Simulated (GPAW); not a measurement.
# Band structure of PbS

A single layer of PbS with a hexagonal cell, 1.4 Å from its lowest to its highest nuclei, with a = 3.956 Å in the plane. The plot shows bands taken from a PBE calculation by GPAW (a plane-wave cutoff of 450 eV). Dots are the computed points. Zero is the top of the valence band.

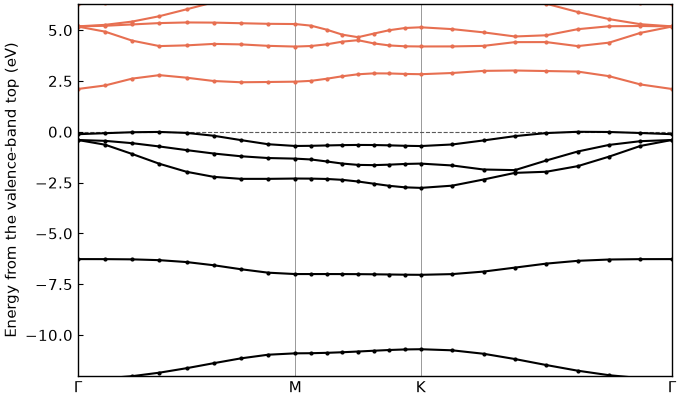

## Questions

1. Where on the path is the highest filled state?
2. Where is the bottom of the conduction band?
3. Is the gap on this path direct, and how large is it?

## Answers

1. Between Γ and K (about 38 % of the way from Γ). Another maximum, between Γ and M (about 37 % of the way from Γ), lies only 7 meV lower.
2. At Γ.
3. Indirect, 2.11 eV; the smallest vertical gap is 2.23 eV.

Gaps from PBE tend to fall short of measured ones, often by a third or more. Spin–orbit coupling is left out.

Wall times in the study that this comes from, which may hold more runs than are used here (GPAW, PBE, PbS, 2 atoms, cutoff 450 eV), all on 4 MPI ranks of Arm Neoverse V1, shared host:

| run | k-mesh | wall time |
| --- | --- | --- |
| SCF | 9×9×1 | 6.1 s |
| bands | – | 8.9 s |

Each time is that of one step. Some steps read the files of earlier runs, which need not all be listed here.
